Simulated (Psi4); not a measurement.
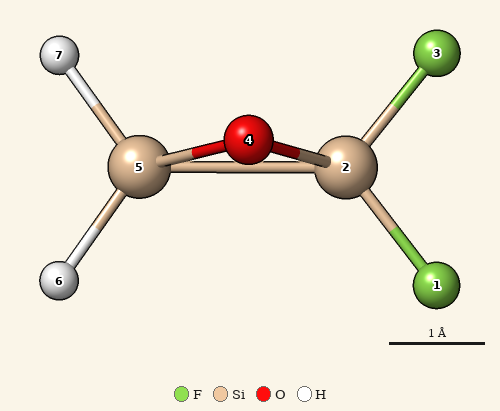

Figure 1. The structure (ball-and-stick view, seen at a tilt; atoms are numbered from 1 in the order of the input). Bond lengths as drawn: F–Si 1.58 Å, H–Si 1.48 Å, O–Si 1.65 to 1.72 Å and Si–Si 2.17 Å.

Run report: Si₂H₂OF₂, single-point calculation

System: Si₂H₂OF₂.
Method: MP2/6-311+G**, RHF (Psi4 1.11).

The geometry comes from this level: PBE0-D4/def2-TZVP.

## The input (input.in)
```
memory 1600 MB

molecule mol {
  0 1
  F      0.424200    -1.612100     1.693800
  Si     0.037900    -1.026000     0.280100
  F     -0.194200    -2.288000    -0.639100
  O      1.103500     0.077900    -0.322100
  Si    -0.304800     1.058600    -0.232800
  H     -0.202300     2.188800     0.720000
  H     -0.802800     1.532800    -1.545500
  symmetry c1
}

set basis 6-311+G**
set scf_type df
set num_frozen_docc 13
set guess huckel

energy('mp2')
print_variables()
```

Launch command:
```bash
psi4 input.in input.out -n 1
```

## What the program printed
```
Psi4 1.11 release

   => Loading Basis Set <=

    Name: 6-311+G**
    Role: ORBITAL
    Keyword: BASIS

         ---------------------------------------------------------
                                   SCF
                              RHF Reference
                        1 Threads,   1525 MiB Core
         ---------------------------------------------------------

  ==> Geometry <==

    Molecular point group: c1
    Full point group: C1

    Geometry (in Angstrom), charge = 0, multiplicity = 1:

       Center              X                  Y                   Z               Mass
    ------------   -----------------  -----------------  -----------------  -----------------
         F            0.303265145192    -1.003077551003     1.556457781707    18.998403162730
         SI          -0.083034854808    -0.416977551003     0.142757781707    27.976926534650
         F           -0.315134854808    -1.678977551003    -0.776442218293    18.998403162730
         O            0.982565145192     0.686922448997    -0.459442218293    15.994914619570
         SI          -0.425734854808     1.667622448997    -0.370142218293    27.976926534650
         H           -0.323234854808     2.797822448997     0.582657781707     1.007825032230
         H           -0.923734854808     2.141822448997    -1.682842218293     1.007825032230

  Running in c1 symmetry.

  Rotational constants: A =      0.19853  B =      0.08163  C =      0.06828 [cm^-1]
  Rotational constants: A =   5951.86790  B =   2447.33876  C =   2046.87966 [MHz]
  Nuclear repulsion =  309.676526440965517

  Charge       = 0
  Multiplicity = 1
  Electrons    = 56
  Nalpha       = 28
  Nbeta        = 28

  ==> Algorithm <==

  SCF Algorithm Type is DF.
  DIIS enabled.
  MOM disabled.
  Fractional occupation disabled.
  Guess Type is HUCKEL.
  Energy threshold   = 1.00e-08
  Density threshold  = 1.00e-08
  Integral threshold = 1.00e-12

  ==> Primary Basis <==

  Basis Set: 6-311+G**
    Blend: 6-311+G**
    Number of shells: 66
    Number of basis functions: 138
    Number of Cartesian functions: 143
    Spherical Harmonics?: true
    Max angular momentum: 2

   => Loading Basis Set <=

    Name: (6-311+G** AUX)
    Role: JKFIT
    Keyword: DF_BASIS_SCF

  ==> Integral Setup <==

  DFHelper Memory: AOs need 0.096 GiB; user supplied 1.118 GiB.
  SCF_SUBTYPE=INCORE selected. In-core MEM_DF algorithm will be used.
  Using in-core AOs.

  ==> MemDFJK: Density-Fitted J/K Matrices <==

    J tasked:                   Yes
    K tasked:                   Yes
    wK tasked:                   No
    Memory [MiB]:              1144
    Algorithm:                 Core
    Schwarz Cutoff:           1E-12
    Mask sparsity (%):       6.2172
    Fitting Condition:        1E-10

   => Auxiliary Basis Set <=

  Basis Set: (6-311+G** AUX)
    Blend: HEAVY-AUG-CC-PVTZ-JKFIT
    Number of shells: 194
    Number of basis functions: 664
    Number of Cartesian functions: 823
    Spherical Harmonics?: true
    Max angular momentum: 4

  Minimum eigenvalue in the overlap matrix is 5.6794130364E-04.
  Reciprocal condition number of the overlap matrix is 7.2134323070E-05.
    Using symmetric orthogonalization.

  ==> Pre-Iterations <==

   -------------------------------------------------------
    Irrep   Nso     Nmo     Nalpha   Nbeta   Ndocc  Nsocc
   -------------------------------------------------------
     A        138     138      28      28      28       0
   -------------------------------------------------------
    Total     138     138      28      28      28       0
   -------------------------------------------------------

  ==> Iterations <==

                           Total Energy        Delta E     RMS |[F,P]|

   @DF-RHF iter   1:  -851.82174855292635   -8.51822e+02   1.44669e-02 DIIS/ADIIS
   @DF-RHF iter   2:  -852.89283994853577   -1.07109e+00   3.97660e-03 DIIS/ADIIS
   @DF-RHF iter   3:  -852.97989219141482   -8.70522e-02   1.72625e-03 DIIS/ADIIS
   @DF-RHF iter   4:  -852.99827206116072   -1.83799e-02   3.55963e-04 DIIS/ADIIS
   @DF-RHF iter   5:  -852.99942890817442   -1.15685e-03   9.24502e-05 DIIS
   @DF-RHF iter   6:  -852.99953651502153   -1.07607e-04   3.59687e-05 DIIS
   @DF-RHF iter   7:  -852.99954918426579   -1.26692e-05   7.38569e-06 DIIS
   @DF-RHF iter   8:  -852.99955067010433   -1.48584e-06   1.66592e-06 DIIS
   @DF-RHF iter   9:  -852.99955075399316   -8.38888e-08   4.53938e-07 DIIS
   @DF-RHF iter  10:  -852.99955076090623   -6.91307e-09   1.14240e-07 DIIS
   @DF-RHF iter  11:  -852.99955076133233   -4.26098e-10   2.97773e-08 DIIS
   @DF-RHF iter  12:  -852.99955076136064   -2.83080e-11   7.88646e-09 DIIS
  Energy and wave function converged.

  ==> Post-Iterations <==

    Orbital Energies [Eh]
    ---------------------

    Doubly Occupied:

       1A    -68.895066     2A    -68.844492     3A    -26.317684
       4A    -26.317672     5A    -20.573868     6A     -6.232748
       7A     -6.187960     8A     -4.341958     9A     -4.341711
      10A     -4.339595    11A     -4.295734    12A     -4.294647
      13A     -4.293856    14A     -1.633568    15A     -1.612081
      16A     -1.356389    17A     -0.808527    18A     -0.751005
      19A     -0.739038    20A     -0.717579    21A     -0.700403
      22A     -0.679377    23A     -0.663744    24A     -0.640502
      25A     -0.578294    26A     -0.572474    27A     -0.490261
      28A     -0.392397

    Virtual:

      29A      0.040706    30A      0.048137    31A      0.066029
      32A      0.073945    33A      0.089619    34A      0.093883
      35A      0.099946    36A      0.120361    37A      0.134488
      38A      0.144161    39A      0.160928    40A      0.174275
      41A      0.233588    42A      0.265234    43A      0.270706
      44A      0.295159    45A      0.297809    46A      0.343183
      47A      0.347158    48A      0.354966    49A      0.371861
      50A      0.376294    51A      0.383515    52A      0.393550
      53A      0.415940    54A      0.427303    55A      0.435424
      56A      0.447211    57A      0.447226    58A      0.472217
      59A      0.481526    60A      0.526067    61A      0.542581
      62A      0.554732    63A      0.619022    64A      0.674981
      65A      0.743126    66A      0.789392    67A      0.802045
      68A      0.841894    69A      0.914814    70A      1.047998
      71A      1.052880    72A      1.090397    73A      1.179963
      74A      1.229443    75A      1.260707    76A      1.318511
      77A      1.325342    78A      1.346837    79A      1.399038
      80A      1.431326    81A      1.446405    82A      1.464149
      83A      1.552144    84A      1.568316    85A      1.583245
      86A      1.612396    87A      1.627612    88A      1.675591
      89A      1.676626    90A      1.689467    91A      1.690308
      92A      1.712632    93A      1.734578    94A      1.900695
      95A      2.019875    96A      2.204650    97A      2.339288
      98A      2.348257    99A      2.387422   100A      2.896090
     101A      2.945113   102A      3.250591   103A      3.252740
     104A      3.276261   105A      3.577189   106A      3.688333
     107A      4.184749   108A      4.192694   109A      4.193404
     110A      4.195029   111A      4.203662   112A      4.261920
     113A      4.262088   114A      4.353892   115A      4.529747
     116A      4.704240   117A      5.543740   118A      5.595152
     119A      5.641880   120A      6.089224   121A      6.280295
     122A      6.900431   123A      6.928953   124A      6.955507
     125A      6.965116   126A      6.993308   127A      7.030613
     128A     12.152005   129A     12.166241   130A     12.267707
     131A     12.313616   132A     12.325604   133A     12.355896
     134A     51.597401   135A     68.770468   136A     68.777472
     137A    143.843075   138A    144.013276

    Final Occupation by Irrep:
              A
    DOCC [    28 ]
    NA   [    28 ]
    NB   [    28 ]

  @DF-RHF Final Energy:  -852.99955076136064

   => Energetics <=

    Nuclear Repulsion Energy =            309.6765264409655174
    One-Electron Energy =               -1802.1268964060420785
    Two-Electron Energy =                 639.4508192037159233
    Total Energy =                       -852.9995507613606378

Computation Completed

Properties will be evaluated at   0.000000,   0.000000,   0.000000 [a0]

Properties computed using the SCF density matrix

 Multipole Moments:

 ------------------------------------------------------------------------------------
     Multipole            Electronic (a.u.)      Nuclear  (a.u.)        Total (a.u.)
 ------------------------------------------------------------------------------------

 L = 1.  Multiply by 2.5417464519 to convert [e a0] to [Debye]
 Dipole X            :          0.2874401           -1.1641693           -0.8767292
 Dipole Y            :         -6.2022297            7.1914608            0.9892311
 Dipole Z            :          1.7203319           -1.7743852           -0.0540533
 Magnitude           :                                                    1.3229339

 ------------------------------------------------------------------------------------

	total time  =          2 seconds =       0.03 minutes

  //>>>>>>>>>>>>>>>>>>>>>>>>>>>>>>>>>>>//
  //               DFMP2               //
  //<<<<<<<<<<<<<<<<<<<<<<<<<<<<<<<<<<<//

   => Loading Basis Set <=

    Name: (6-311+G** AUX)
    Role: RIFIT
    Keyword: DF_BASIS_MP2

	 --------------------------------------------------------
	                          DF-MP2
	      2nd-Order Density-Fitted Moller-Plesset Theory
	              RMP2 Wavefunction,   1 Threads

	 --------------------------------------------------------

   => Auxiliary Basis Set <=

  Basis Set: (6-311+G** AUX)
    Blend: HEAVY-AUG-CC-PVTZ-RI
    Number of shells: 178
    Number of basis functions: 672
    Number of Cartesian functions: 860
    Spherical Harmonics?: true
    Max angular momentum: 4

	 --------------------------------------------------------
	                 NBF =   138, NAUX =   672
	 --------------------------------------------------------
	   CLASS    FOCC     OCC    AOCC    AVIR     VIR    FVIR
	   PAIRS      13      28      15     110     110       0
	 --------------------------------------------------------

	-----------------------------------------------------------
	 ==================> DF-MP2 Energies <====================
	-----------------------------------------------------------
	 Reference Energy          =    -852.9995507613606378 [Eh]
	 Singles Energy            =      -0.0000000000000000 [Eh]
	 Same-Spin Energy          =      -0.2088635458409112 [Eh]
	 Opposite-Spin Energy      =      -0.5883035733021182 [Eh]
	 Correlation Energy        =      -0.7971671191430295 [Eh]
	 Total Energy              =    -853.7967178805037065 [Eh]
	-----------------------------------------------------------
	 ================> DF-SCS-MP2 Energies <==================
	-----------------------------------------------------------
	 SCS Same-Spin Scale       =       0.3333333333333333 [-]
	 SCS Opposite-Spin Scale   =       1.2000000000000000 [-]
	 SCS Same-Spin Energy      =      -0.0696211819469704 [Eh]
	 SCS Opposite-Spin Energy  =      -0.7059642879625418 [Eh]
	 SCS Correlation Energy    =      -0.7755854699095123 [Eh]
	 SCS Total Energy          =    -853.7751362312701531 [Eh]
	-----------------------------------------------------------

	total time  =          0 seconds =       0.00 minutes

  Variable Map:
  ----------------------------------------------------------------------------
  "CURRENT CORRELATION ENERGY"           =>      -0.797167119143
  "CURRENT ENERGY"                       =>    -853.796717880504
  "CURRENT REFERENCE ENERGY"             =>    -852.999550761361
  "CUSTOM SCS-MP2 CORRELATION ENERGY"    =>      -0.775585469910
  "CUSTOM SCS-MP2 TOTAL ENERGY"          =>    -853.775136231270
  "DD SOLVATION ENERGY"                  =>       0.000000000000
  "HF KINETIC ENERGY"                    =>     852.775557533355
  "HF POTENTIAL ENERGY"                  =>   -1705.775108294715
  "HF TOTAL ENERGY"                      =>    -852.999550761361
  "HF VIRIAL RATIO"                      =>       2.000262663753
  "MP2 CORRELATION ENERGY"               =>      -0.797167119143
  "MP2 DOUBLES ENERGY"                   =>      -0.797167119143
  "MP2 OPPOSITE-SPIN CORRELATION ENERGY" =>      -0.588303573302
  "MP2 SAME-SPIN CORRELATION ENERGY"     =>      -0.208863545841
  "MP2 SINGLES ENERGY"                   =>      -0.000000000000
  "MP2 TOTAL ENERGY"                     =>    -853.796717880504
  "NUCLEAR REPULSION ENERGY"             =>     309.676526440966
  "ONE-ELECTRON ENERGY"                  =>   -1802.126896406042
  "PCM POLARIZATION ENERGY"              =>       0.000000000000
  "PE ENERGY"                            =>       0.000000000000
  "SCF ITERATION ENERGY"                 =>    -852.999550761361
  "SCF ITERATIONS"                       =>      12.000000000000
  "SCF TOTAL ENERGY"                     =>    -852.999550761361
  "SCS-MP2 CORRELATION ENERGY"           =>      -0.775585469910
  "SCS-MP2 TOTAL ENERGY"                 =>    -853.775136231270
  "TWO-ELECTRON ENERGY"                  =>     639.450819203716

  Array Variable Map:
  ----------------------------------------------------------------------------
  "CURRENT DIPOLE"                       =>      -0.876729238702 ... -0.054053293697 1 by 3
  "SCF DIPOLE"                           =>      -0.876729238702 ... -0.054053293697 1 by 3
  "SCF TOTAL ENERGIES"                   =>    -851.821748552926 ... -852.999550761361 1 by 12

    Psi4 run time: 0:00:02.14
```

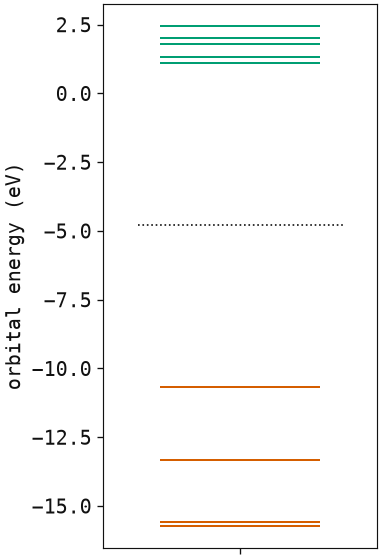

Figure 2. Orbital energies near the frontier (SCF reference); the dotted line parts filled from empty levels, and levels within 0.02 eV of each other stand side by side. Highest filled −10.68 eV, lowest empty 1.11 eV, 11.79 eV apart.

## Key numbers

| quantity | value |
| --- | --- |
| outcome | converged |
| total energy | −853.796718 hartree |
| SCF energy | −852.999551 hartree |
| MP2 energy | −853.796718 hartree |
| correlation energy | −0.797167 hartree |
| basis functions | 138 |
| HOMO of the SCF reference | −10.68 eV |
| LUMO of the SCF reference | 1.11 eV |
| hardware | 1 thread of Intel Xeon (Sapphire Rapids), 16 GiB of memory available, shared host |
| wall time | 3 s |
| peak memory | 0.31 GiB |
